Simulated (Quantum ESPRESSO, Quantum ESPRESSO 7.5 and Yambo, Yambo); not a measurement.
## BiTeI (1T monolayer (Janus)): G0W0 with Yambo, start to end

Aim: the G0W0 gap of BiTeI (1T monolayer (Janus)) on PBE, step by step.

Calculated with Quantum ESPRESSO 7.5 and Yambo 5.3.0; PBE and many-body steps on it, plane waves.

### Step 1. The starting structure

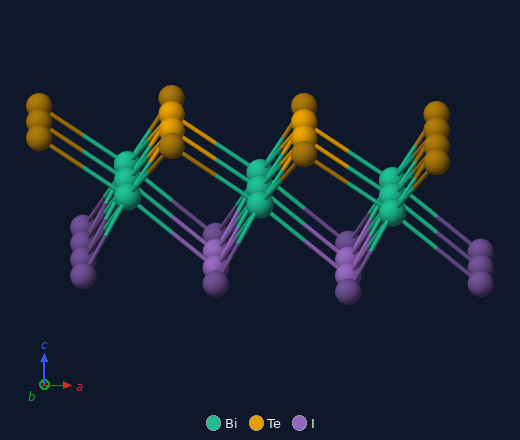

Start, viewed nearly edge on; bismuth teal, tellurium orange, iodine purple. 2×2×1 cells are drawn. Some periodic images of atoms are drawn too.

The cell holds 3 atoms: 1 Bi, 1 Te and 1 I. Its edges and angles: a = 4.427 Å, b = 4.427 Å, c = 16.000 Å, α = 90.0°, β = 90.0°, γ = 120.0°. Vacuum lies along c.

Coordinates:

```cif
data_structure
_symmetry_space_group_name_H-M 'P 1'
_symmetry_Int_Tables_number 1
_cell_length_a 4.4267
_cell_length_b 4.4267
_cell_length_c 16.0000
_cell_angle_alpha 90.000
_cell_angle_beta 90.000
_cell_angle_gamma 120.000
_cell_volume 271.52
loop_
_atom_site_label
_atom_site_type_symbol
_atom_site_fract_x
_atom_site_fract_y
_atom_site_fract_z
_atom_site_occupancy
Bi1 Bi 0.00000 0.00000 0.50756 1
Te2 Te 0.33333 0.66667 0.61415 1
I3 I 0.66667 0.33333 0.37829 1
```

The structure was relaxed with PBE. The runs that relaxed it are not among those shown. Spin-orbit coupling is left out unless a step names it.

### Step 2. Ground state

This step: Quantum ESPRESSO 7.5; DFT, PBE, plane waves, norm-conserving pseudopotentials.

The ground-state density comes first.

File pw.in:

```
&control
  calculation = 'scf'
  prefix = 'x'
  outdir = 'o'
  pseudo_dir = 'pseudo'
/
&system
  ibrav = 0
  nat = 3
  ntyp = 3
  ecutwfc = 88.0
  nbnd = 41
  force_symmorphic = .true.
/
&electrons
  conv_thr = 1e-10
  electron_maxstep = 80
  mixing_beta = 0.5
/
ATOMIC_SPECIES
  Bi 208.98 Bi.upf
  Te 127.6 Te.upf
  I 126.9 I.upf
CELL_PARAMETERS angstrom
  4.4266797409 0.0000000003 0.0000000000
  -2.2133398707 3.8336171099 0.0000000000
  0.0000000000 0.0000000000 16.0000000000
ATOMIC_POSITIONS crystal
  Bi 0.0000000000 0.0000000000 0.5075591276
  Te 0.3333333333 0.6666666667 0.6141496707
  I 0.6666666667 0.3333333333 0.3782912017
K_POINTS automatic
  9 9 1 0 0 0
```

The run is started by

```sh
$ OMP_NUM_THREADS=1 mpirun -n 8 pw.x -nk 8 -in pw.in > pw.out
```

What it wrote:

```text
Program PWSCF v.7.5 starts

     This program is part of the open-source Quantum ESPRESSO suite
     for quantum simulation of materials; please cite
         "P. Giannozzi et al., J. Phys.:Condens. Matter 21 395502 (2009);
         "P. Giannozzi et al., J. Phys.:Condens. Matter 29 465901 (2017);
         "P. Giannozzi et al., J. Chem. Phys. 152 154105 (2020);
     in publications or presentations arising from this work. More details at
     Message from routine setup:
     using ibrav=0 with symmetry is DISCOURAGED, use correct ibrav instead

     G-vector sticks info

     bravais-lattice index     =            0
     lattice parameter (alat)  =       8.3652  a.u.
     unit-cell volume          =    1832.3289 (a.u.)^3
     number of atoms/cell      =            3
     number of atomic types    =            3
     number of electrons       =        72.00
     number of Kohn-Sham states=           41
     kinetic-energy cutoff     =      88.0000  Ry
     charge density cutoff     =     352.0000  Ry
     scf convergence threshold =      1.0E-10
     mixing beta               =       0.5000
     number of iterations used =            8  plain     mixing
     Exchange-correlation= PBE
                           (   1   4   3   4   0   0   0)

     celldm(1)=   8.365212  celldm(2)=   0.000000  celldm(3)=   0.000000
     celldm(4)=   0.000000  celldm(5)=   0.000000  celldm(6)=   0.000000

     crystal axes: (cart. coord. in units of alat)
               a(1) = (   1.000000   0.000000   0.000000 )
               a(2) = (  -0.500000   0.866025   0.000000 )
               a(3) = (   0.000000   0.000000   3.614447 )

     reciprocal axes: (cart. coord. in units 2 pi/alat)
               b(1) = (  1.000000  0.577350 -0.000000 )
               b(2) = ( -0.000000  1.154701  0.000000 )
               b(3) = (  0.000000 -0.000000  0.276667 )
     Pseudo is Norm-conserving + core correction, Zval = 23.0
     Generated using ONCVPSP code by D. R. Hamann
     Using radial grid of 1484 points,  7 beta functions with:
     Pseudo is Norm-conserving + core correction, Zval = 24.0
     Generated using ONCVPSP code by D. R. Hamann
     Using radial grid of 1294 points,  8 beta functions with:
     Pseudo is Norm-conserving + core correction, Zval = 25.0
     Generated using ONCVPSP code by D. R. Hamann
     Using radial grid of 1188 points,  8 beta functions with:
     Bi               23.00   208.98000     Bi( 1.00)
     Te               24.00   127.60000     Te( 1.00)
     I                25.00   126.90000     I ( 1.00)

      6 Sym. Ops. (no inversion) found

   Cartesian axes

     site n.     atom                  positions (alat units)
         1        Bi     tau(   1) = (   0.0000000   0.0000000   1.8345456  )
         2        Te     tau(   2) = (  -0.0000000   0.5773503   2.2198115  )
         3        I      tau(   3) = (   0.5000000   0.2886751   1.3673136  )

     number of k points=    12
                       cart. coord. in units 2pi/alat
        k(    1) = (   0.0000000   0.0000000   0.0000000), wk =   0.0246914
        k(    2) = (  -0.0000000   0.1283001   0.0000000), wk =   0.1481481
        k(    3) = (  -0.0000000   0.2566001   0.0000000), wk =   0.1481481
        k(    4) = (  -0.0000000   0.3849002   0.0000000), wk =   0.1481481
        k(    5) = (  -0.0000000   0.5132002   0.0000000), wk =   0.1481481
        k(    6) = (   0.1111111   0.1924501   0.0000000), wk =   0.1481481
        k(    7) = (   0.1111111   0.3207501   0.0000000), wk =   0.2962963
        k(    8) = (   0.1111111   0.4490502   0.0000000), wk =   0.2962963
        k(    9) = (   0.1111111   0.5773503   0.0000000), wk =   0.1481481
        k(   10) = (   0.2222222   0.3849002   0.0000000), wk =   0.1481481
        k(   11) = (   0.2222222   0.5132002   0.0000000), wk =   0.2962963
        k(   12) = (   0.3333333   0.5773503   0.0000000), wk =   0.0493827

     Dense  grid:   203983 G-vectors     FFT dimensions: (  50,  50, 192)

     Initial potential from superposition of free atoms

     starting charge      71.9989, renormalised to      72.0000
     Starting wfcs are   39 randomized atomic wfcs +    2 random wfcs

     per-process dynamical memory:   171.7 Mb

     Self-consistent Calculation

     iteration #  1     ecut=    88.00 Ry     beta= 0.50

     Threshold (ethr) on eigenvalues was too large:
     Diagonalizing with lowered threshold

     total energy              =   -1651.04845063 Ry
     estimated scf accuracy    <       0.08230365 Ry

     iteration #  2     ecut=    88.00 Ry     beta= 0.50

     total energy              =   -1651.06025345 Ry
     estimated scf accuracy    <       0.08425175 Ry

     iteration #  3     ecut=    88.00 Ry     beta= 0.50

     total energy              =   -1651.07310850 Ry
     estimated scf accuracy    <       0.02477520 Ry

     iteration #  4     ecut=    88.00 Ry     beta= 0.50

     total energy              =   -1651.07695906 Ry
     estimated scf accuracy    <       0.00659700 Ry

     iteration #  5     ecut=    88.00 Ry     beta= 0.50

     total energy              =   -1651.07772061 Ry
     estimated scf accuracy    <       0.00015739 Ry

     iteration #  6     ecut=    88.00 Ry     beta= 0.50

     total energy              =   -1651.07773696 Ry
     estimated scf accuracy    <       0.00001087 Ry

     iteration #  7     ecut=    88.00 Ry     beta= 0.50

     total energy              =   -1651.07773883 Ry
     estimated scf accuracy    <       0.00000069 Ry

     iteration #  8     ecut=    88.00 Ry     beta= 0.50

     total energy              =   -1651.07773899 Ry
     estimated scf accuracy    <       0.00000005 Ry

     iteration #  9     ecut=    88.00 Ry     beta= 0.50

     total energy              =   -1651.07773900 Ry
     estimated scf accuracy    <          4.7E-09 Ry

     iteration # 10     ecut=    88.00 Ry     beta= 0.50

     total energy              =   -1651.07773900 Ry
     estimated scf accuracy    <          1.6E-10 Ry

     iteration # 11     ecut=    88.00 Ry     beta= 0.50

     End of self-consistent calculation

          k = 0.0000 0.0000 0.0000 ( 25531 PWs)   bands (ev):

  -174.3246-158.4081-153.1216-121.2885-121.2654-121.2654-108.4371-108.4371
  -108.4129 -91.2014 -91.1998 -91.1998 -43.9466 -43.9409 -43.9409 -43.9218
   -43.9218 -35.6974 -35.6974 -35.6758 -35.6758 -35.6669 -22.4573 -22.4573
   -22.4536 -22.4487 -22.4487 -12.4166 -11.0740  -7.9957  -1.5893  -0.9942
    -0.9942  -0.3834  -0.3678  -0.3678   1.5470   2.2813   2.2813   5.1371
     5.6810

          k =-0.0000 0.1283 0.0000 ( 25621 PWs)   bands (ev):

  -174.3246-158.4082-153.1216-121.2885-121.2654-121.2654-108.4372-108.4372
  -108.4129 -91.2014 -91.1998 -91.1998 -43.9479 -43.9421 -43.9415 -43.9232
   -43.9230 -35.6976 -35.6975 -35.6760 -35.6759 -35.6670 -22.4581 -22.4561
   -22.4528 -22.4494 -22.4487 -12.3347 -11.0271  -8.0853  -1.8657  -1.3621
    -1.2010  -0.8082  -0.3716  -0.0237   1.8963   2.4194   2.4618   5.3400
     5.7125

          k =-0.0000 0.2566 0.0000 ( 25590 PWs)   bands (ev):

  -174.3246-158.4082-153.1216-121.2885-121.2654-121.2654-108.4372-108.4371
  -108.4129 -91.2014 -91.1998 -91.1998 -43.9478 -43.9417 -43.9412 -43.9226
   -43.9223 -35.6975 -35.6971 -35.6759 -35.6759 -35.6669 -22.4604 -22.4533
   -22.4518 -22.4498 -22.4484 -12.1052 -10.8974  -8.3607  -2.5853  -1.8218
    -1.5932  -1.0047  -0.4490  -0.1553   2.1195   2.8227   3.1137   5.5495
     5.8240

          k =-0.0000 0.3849 0.0000 ( 25550 PWs)   bands (ev):

     [... further k-points ...]

     highest occupied, lowest unoccupied level (ev):     0.0126    1.5470

!    total energy              =   -1651.07773900 Ry
     estimated scf accuracy    <          2.3E-11 Ry

     The total energy is the sum of the following terms:
     one-electron contribution =   -3510.53627947 Ry
     hartree contribution      =    1693.89565891 Ry
     xc contribution           =    -223.07879458 Ry
     ewald contribution        =     388.64167614 Ry

     convergence has been achieved in  11 iterations

     XML data file, charge density, pseudopotentials, collected wavefunctions

=------------------------------------------------------------------------------=
   JOB DONE.
=------------------------------------------------------------------------------=
```

The job ended after 40 s (8 MPI ranks of Arm Neoverse V2, shared host; peak memory 2.1 GiB; 5.3 min of CPU time).

Numbers from this step:

```yaml
total_energy: -22464.0570 eV
gap: 1.534 eV
k_of_the_valence_top: 0.1111, 0.1111, 0
k_of_the_conduction_bottom: 0, 0, 0
least_direct_gap: 1.915 eV
```

The gap is indirect, with the least direct gap 0.38 eV higher.

### Step 3. Bands along the symmetry lines

The cheap functional maps the bands first; the places of the edges decide which points the dearer methods must see.

File pw.in:

```
&control
  calculation = 'bands'
  prefix = 'x'
  outdir = 'o'
  pseudo_dir = 'pseudo'
/
&system
  ibrav = 0
  nat = 3
  ntyp = 3
  ecutwfc = 88.0
  nbnd = 42
  force_symmorphic = .true.
/
&electrons
  conv_thr = 1e-9
  electron_maxstep = 80
  diago_full_acc = .true.
  diago_thr_init = 5e-6
/
ATOMIC_SPECIES
  Bi 208.98 Bi.upf
  Te 127.6 Te.upf
  I 126.9 I.upf
CELL_PARAMETERS angstrom
  4.4266797409 0.0000000003 0.0000000000
  -2.2133398707 3.8336171099 0.0000000000
  0.0000000000 0.0000000000 16.0000000000
ATOMIC_POSITIONS crystal
  Bi 0.0000000000 0.0000000000 0.5075591276
  Te 0.3333333333 0.6666666667 0.6141496707
  I 0.6666666667 0.3333333333 0.3782912017
K_POINTS crystal
  25
  0.00000000 0.00000000 0.00000000 1
  0.06250000 0.00000000 0.00000000 1
  0.12500000 0.00000000 0.00000000 1
  0.18750000 0.00000000 0.00000000 1
  0.25000000 0.00000000 0.00000000 1
  0.31250000 0.00000000 0.00000000 1
  0.37500000 0.00000000 0.00000000 1
  0.43750000 0.00000000 0.00000000 1
  0.50000000 0.00000000 0.00000000 1
  0.47916667 0.04166667 0.00000000 1
  0.45833333 0.08333333 0.00000000 1
  0.43750000 0.12500000 0.00000000 1
  0.41666666 0.16666666 0.00000000 1
  0.39583333 0.20833333 0.00000000 1
  0.37500000 0.25000000 0.00000000 1
  0.35416666 0.29166666 0.00000000 1
  0.33333333 0.33333333 0.00000000 1
  0.29166666 0.29166666 0.00000000 1
  0.25000000 0.25000000 0.00000000 1
  0.20833333 0.20833333 0.00000000 1
  0.16666666 0.16666666 0.00000000 1
  0.12500000 0.12500000 0.00000000 1
  0.08333333 0.08333333 0.00000000 1
  0.04166667 0.04166667 0.00000000 1
  0.00000000 0.00000000 0.00000000 1
```

What it wrote:

```text
[banner, memory and clock lines left out]
Program PWSCF v.7.5 starts

     Atomic positions and unit cell read from directory:
     o/x.save/

     Message from routine setup:
     using ibrav=0 with symmetry is DISCOURAGED, use correct ibrav instead

     G-vector sticks info

     bravais-lattice index     =            0
     lattice parameter (alat)  =       8.3652  a.u.
     unit-cell volume          =    1832.3289 (a.u.)^3
     number of atoms/cell      =            3
     number of atomic types    =            3
     number of electrons       =        72.00
     number of Kohn-Sham states=           42
     kinetic-energy cutoff     =      88.0000  Ry
     charge density cutoff     =     352.0000  Ry
     Exchange-correlation= PBE
                           (   1   4   3   4   0   0   0)

     celldm(1)=   8.365212  celldm(2)=   0.000000  celldm(3)=   0.000000
     celldm(4)=   0.000000  celldm(5)=   0.000000  celldm(6)=   0.000000

     crystal axes: (cart. coord. in units of alat)
               a(1) = (   1.000000   0.000000   0.000000 )
               a(2) = (  -0.500000   0.866025   0.000000 )
               a(3) = (   0.000000   0.000000   3.614447 )

     reciprocal axes: (cart. coord. in units 2 pi/alat)
               b(1) = (  1.000000  0.577350 -0.000000 )
               b(2) = ( -0.000000  1.154701  0.000000 )
               b(3) = (  0.000000 -0.000000  0.276667 )
     Pseudo is Norm-conserving + core correction, Zval = 23.0
     Generated using ONCVPSP code by D. R. Hamann
     Using radial grid of 1484 points,  7 beta functions with:
     Pseudo is Norm-conserving + core correction, Zval = 24.0
     Generated using ONCVPSP code by D. R. Hamann
     Using radial grid of 1294 points,  8 beta functions with:
     Pseudo is Norm-conserving + core correction, Zval = 25.0
     Generated using ONCVPSP code by D. R. Hamann
     Using radial grid of 1188 points,  8 beta functions with:
     Bi               23.00   208.98000     Bi( 1.00)
     Te               24.00   127.60000     Te( 1.00)
     I                25.00   126.90000     I ( 1.00)

      6 Sym. Ops. (no inversion) found

   Cartesian axes

     site n.     atom                  positions (alat units)
         1        Bi     tau(   1) = (   0.0000000   0.0000000   1.8345456  )
         2        Te     tau(   2) = (  -0.0000000   0.5773503   2.2198115  )
         3        I      tau(   3) = (   0.5000000   0.2886751   1.3673136  )

     number of k points=    25
                       cart. coord. in units 2pi/alat
        k(    1) = (   0.0000000   0.0000000   0.0000000), wk =   0.0800000
        k(    2) = (   0.0625000   0.0360844   0.0000000), wk =   0.0800000
        k(    3) = (   0.1250000   0.0721688   0.0000000), wk =   0.0800000
[...]
[... 13 further rows ...]
        k(   24) = (   0.0416667   0.0721688   0.0000000), wk =   0.0800000
        k(   25) = (   0.0000000   0.0000000   0.0000000), wk =   0.0800000

     Dense  grid:   203983 G-vectors     FFT dimensions: (  50,  50, 192)

     The potential is recalculated from file :
     o/x.save/charge-density

     Starting wfcs are   39 randomized atomic wfcs +    3 random wfcs

     Band Structure Calculation

     End of band structure calculation

          k = 0.0000 0.0000 0.0000 ( 25531 PWs)   bands (ev):

  -174.3246-158.4081-153.1216-121.2885-121.2654-121.2654-108.4371-108.4371
  -108.4129 -91.2014 -91.1998 -91.1998 -43.9465 -43.9409 -43.9409 -43.9218
   -43.9218 -35.6974 -35.6974 -35.6758 -35.6758 -35.6669 -22.4573 -22.4573
   -22.4536 -22.4487 -22.4487 -12.4166 -11.0740  -7.9957  -1.5893  -0.9941
[...]
5.6809   6.4834

          k = 0.0625 0.0361 0.0000 ( 25581 PWs)   bands (ev):

  -174.3246-158.4081-153.1216-121.2885-121.2654-121.2654-108.4371-108.4371
[...]
5.6936   6.5532

          k = 0.1250 0.0722 0.0000 ( 25613 PWs)   bands (ev):

  -174.3246-158.4081-153.1216-121.2885-121.2654-121.2654-108.4371-108.4371
[...]
5.7173   6.3848

[...]
k = 0.0417 0.0722 0.0000 ( 25599 PWs)   bands (ev):

  -174.3246-158.4081-153.1216-121.2885-121.2654-121.2654-108.4371-108.4371
[...]
5.6975   6.5576

          k = 0.0000 0.0000 0.0000 ( 25531 PWs)   bands (ev):

  -174.3246-158.4081-153.1216-121.2885-121.2654-121.2654-108.4371-108.4371
[...]
-22.4536 -22.4487 -22.4487 -12.4166 -11.0740  -7.9957  -1.5893  -0.9941
    -0.9941  -0.3834  -0.3678  -0.3678   1.5470   2.2813   2.2813   5.1371
     5.6809   6.4834

     XML data file, pseudopotentials, collected wavefunctions
```

Elapsed: 16 s, on 8 MPI ranks; peak memory 1.9 GiB; 2.2 min of CPU time.

This step gave:

```
gap                        : 1.524 eV
k of the valence top       : 0.0833, 0.0833, 0
k of the conduction bottom : 0, 0, 0
least direct gap           : 1.889 eV
```

The gap is 1.524 eV, −0.010 eV from the run before at this level.

Electronic bands along the path, in eV, zero at the top of the highest filled band:

```csv
point,band 33,band 34,band 35,band 36,band 37,band 38,band 39,band 40
Γ,-1.02,-0.41,-0.39,-0.39,1.52,2.26,2.26,5.11
M,-2.17,-1.22,-0.72,-0.68,2.33,3.19,3.37,5.02
K,-2.86,-1.11,-0.96,-0.48,2.94,3.35,3.65,6.78
Γ,-1.02,-0.41,-0.39,-0.39,1.52,2.26,2.26,5.11
```

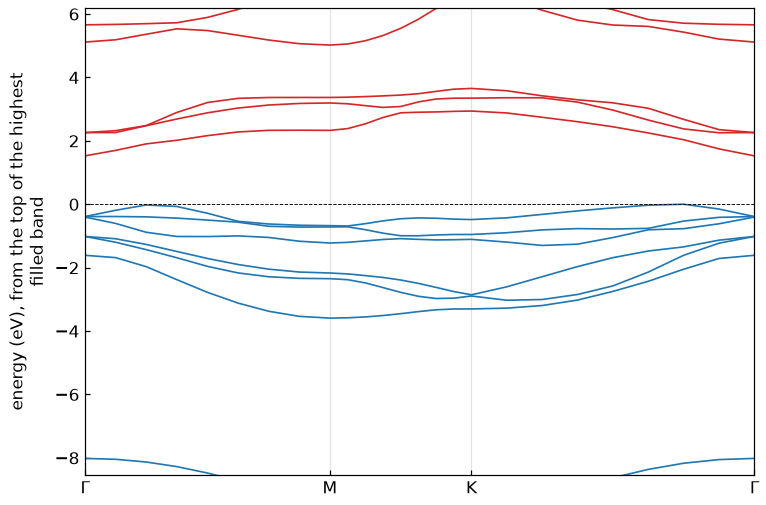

Electronic bands along the path; lines of filled and empty bands in two colours.

(Part 1 of 3 ends here.)

[Paths, hosts, dates, memory and timing lines, banners, echoed tables and standing remarks are left out of the program output.]

[Logs are printed without paths, hosts, clocks, repeated set-up lines and the standing remarks that a program may print on its own settings, such as how far it seeks lower states.]

[Runs of the session that timed out or met a known fault of the program may be left out.]

[Hosts, paths, dates, database ids (printed as entryN), source tags and the programs' standing remarks are cut or masked in the printed files.]
